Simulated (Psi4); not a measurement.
# wB97M-V/def2-TZVP run of C2H3O+ (SMILES CC#[O+])

What is the energy change on altering one bond length of C2H3O+ at wB97M-V/def2-TZVP? 

The calculation is run with Psi4 1.11.

1 further run of the same task is left out (set aside as unsound or not needed).

### 1 The structure to begin with

The species is C2H3O+ (6 atoms), meant as a singlet with charge +1. As SMILES, `CC#[O+]`. Geometry: relaxed at PBE0-D4/def2-TZVP.

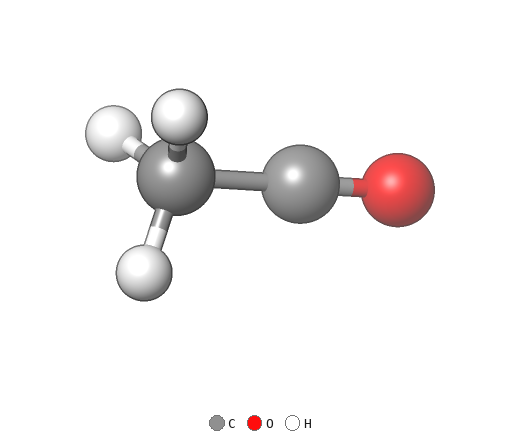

Viewed from a chosen angle; carbon grey, oxygen red, hydrogen white.

### 2 A single-point energy at wB97M-V/def2-TZVP

input.json reads:

```json
{
  "schema_name": "qcschema_input",
  "schema_version": 1,
  "molecule": {
    "schema_name": "qcschema_molecule",
    "schema_version": 2,
    "symbols": ["C", "C", "O", "H", "H", "H"],
    "geometry": [-0.60773592, 0.58279154, -0.36396125, 1.16728383, -1.1198517, 0.69919867, 2.5585002, -2.45286451, 1.53200097, -0.13927282, 0.84489655, -2.36820478, -2.50218636, -0.23810549, -0.15779213, -0.47639996, 2.38332259, 0.65856955],
    "molecular_charge": 1,
    "molecular_multiplicity": 1,
    "fix_symmetry": "c1",
    "fix_com": true,
    "fix_orientation": true
  },
  "driver": "energy",
  "model": {
    "method": "wb97m-v",
    "basis": "def2-TZVP"
  },
  "keywords": {
    "reference": "rks",
    "puream": true,
    "e_convergence": 1e-09,
    "d_convergence": 1e-08,
    "scf_type": "pk",
    "dft_radial_points": 99,
    "dft_spherical_points": 590
  }
}
```

Launch:

```console
$ psi4 --qcschema input.json -n 1 --memory 1600MB
```

stdout:

```text
[...]
  Running in c1 symmetry.
[...]
  Nuclear repulsion =   64.708135197237624
[...]
  Multiplicity = 1
[...]
  Nalpha       = 11
  Nbeta        = 11
[...]
    Number of basis functions: 111
[...]
   @RKS iter   1:  -152.83438993977913   -2.15506e-01   4.30161e-03 ADIIS/DIIS
[...]
   @RKS iter  10:  -152.92934234735725   -1.01181e-11   3.38146e-09 DIIS
[...]
    Orbital Energies [Eh]
    ---------------------
    Doubly Occupied:
       1A    -19.730548     2A    -10.796852     3A    -10.652494
       4A     -1.590433     5A     -1.201984     6A     -0.953035
       7A     -0.893279     8A     -0.893276     9A     -0.882128
      10A     -0.789027    11A     -0.789012
[...]
  @RKS Final Energy:  -152.92934234735725
   => Energetics <=
    Nuclear Repulsion Energy =             64.7081351972376240
    One-Electron Energy =                -327.9373233493032558
    Two-Electron Energy =                 124.6036918246180250
    DFT Exchange-Correlation Energy =     -14.3946873899256946
    Empirical Dispersion Energy =           0.0000000000000000
    VV10 Nonlocal Energy =                  0.0908413700160624
    Total Energy =                       -152.9293423473572489
[...]
 Multipole Moments:
 ------------------------------------------------------------------------------------
     Multipole            Electronic (a.u.)      Nuclear  (a.u.)        Total (a.u.)
 ------------------------------------------------------------------------------------
 L = 1.  Multiply by 2.5417464519 to convert [e a0] to [Debye]
 Dipole X            :        -20.5343139           20.7074299            0.1731160
 Dipole Y            :         19.6888694          -19.8551634           -0.1662940
 Dipole Z            :        -12.2962762           12.4000049            0.1037287
 Magnitude           :                                                    0.2615004
[...]
```

The result, in JSON:

```text
{
 "driver": "energy",
 "model": {
  "method": "wb97m-v",
  "basis": "def2-TZVP"
 },
 "success": true,
 "return_result": -152.92934234735725,
 "properties": {
  "calcinfo_nbasis": 111,
  "calcinfo_nmo": 111,
  "calcinfo_nalpha": 11,
  "calcinfo_nbeta": 11,
  "calcinfo_natom": 6,
  "nuclear_repulsion_energy": 64.70813519723762,
  "return_energy": -152.92934234735725,
  "scf_one_electron_energy": -327.93732334930326,
  "scf_two_electron_energy": 124.60369182461802,
  "scf_vv10_energy": 0.09084137001606235,
  "scf_xc_energy": -14.394687389925695,
  "scf_dipole_moment": [0.17311597401749523, -0.1662939741123175, 0.10372869991355671],
  "scf_total_energy": -152.92934234735725,
  "scf_iterations": 10
 }
}
```

It took 65 s on 1 thread of Intel Xeon 6975P-C (Granite Rapids), shared host; peak memory 0.78 GiB.

### 3 The distorted shape, same level

c2h3o_ase.py reads:

```python
import numpy as np
from ase.calculators.psi4 import Psi4
from ase import Atoms

a = Atoms(['C', 'C', 'O', 'H', 'H', 'H'], positions=[
    [-0.332024, 0.165496, -0.273756],
    [0.607276, -0.735504, 0.288844],
    [1.343476, -1.440904, 0.729544],
    [-0.084124, 0.304196, -1.334356],
    [-1.334524, -0.268904, -0.164656],
    [-0.252100, 1.261200, 0.348500],
])
calc = Psi4(atoms=a, method='wb97m-v', basis='def2-TZVP', memory='1600MB', num_threads=1, charge=1, multiplicity=1, label='psi4-calc', reference='rks')
calc.psi4.set_options({'puream': True, 'e_convergence': 1e-09, 'd_convergence': 1e-08, 'scf_type': 'pk', 'dft_radial_points': 99, 'dft_spherical_points': 590})
a.calc = calc

print(f'energy: {a.get_potential_energy():.6f} eV')
```

Launch:

```console
$ python c2h3o_ase.py
```

psi4-calc.dat:

```text
[...]
  Running in c1 symmetry.
[...]
  Nuclear repulsion =   64.153246239277280
[...]
  Multiplicity = 1
[...]
  Nalpha       = 11
  Nbeta        = 11
[...]
    Number of basis functions: 111
[...]
   @RKS iter   1:  -152.82553932937415   -2.69749e-01   4.18030e-03 ADIIS/DIIS
[...]
   @RKS iter  11:  -152.91674373784198   -1.96110e-12   3.27982e-09 DIIS
[...]
    Orbital Energies [Eh]
    ---------------------
    Doubly Occupied:
       1A    -19.726921     2A    -10.793651     3A    -10.662179
       4A     -1.587295     5A     -1.193044     6A     -0.947861
       7A     -0.890455     8A     -0.887820     9A     -0.872623
      10A     -0.786730    11A     -0.763579
[...]
  @RKS Final Energy:  -152.91674373784198
   => Energetics <=
    Nuclear Repulsion Energy =             64.1532462392772800
    One-Electron Energy =                -326.9455246254041185
    Two-Electron Energy =                 124.1401864410826477
    DFT Exchange-Correlation Energy =     -14.3554066855153888
    Empirical Dispersion Energy =           0.0000000000000000
    VV10 Nonlocal Energy =                  0.0907548927176090
    Total Energy =                       -152.9167437378419834
[...]
 Multipole Moments:
 ------------------------------------------------------------------------------------
     Multipole            Electronic (a.u.)      Nuclear  (a.u.)        Total (a.u.)
 ------------------------------------------------------------------------------------
 L = 1.  Multiply by 2.5417464519 to convert [e a0] to [Debye]
 Dipole X            :          2.1962540           -3.0731292           -0.8768752
 Dipole Y            :         -2.1753435            3.0802009            0.9048574
 Dipole Z            :          1.2816658           -1.7751724           -0.4935066
 Magnitude           :                                                    1.3532279
[...]
```

Standard output:

```text
energy: -4161.076543 eV
```

Wall time 71 s (1 thread of Intel Xeon 6975P-C (Granite Rapids), shared host); peak memory 0.8 GiB.

### 4 Results

Level: wB97M-V/def2-TZVP.

```
                                                         quantity          value
                                        first shape: total energy  -152.92934 Eh
                                         first shape: HOMO energy      -21.47 eV
                                         first shape: LUMO energy       -5.81 eV
                                       first shape: HOMO–LUMO gap       15.66 eV
                                    distorted shape: total energy  -152.91674 Eh
                                     distorted shape: HOMO energy      -20.78 eV
                                     distorted shape: LUMO energy       -5.91 eV
                                   distorted shape: HOMO–LUMO gap       14.87 eV
energy change with the C1–H6 bond stretched from 1.098 to 1.263 Å       0.343 eV
```

**Reading.** With the C1–H6 bond stretched from 1.098 to 1.263 Å the energy rises by 0.34 eV (33.1 kJ/mol). The first shape isn't relaxed at this level, so the change isn't measured from a minimum.
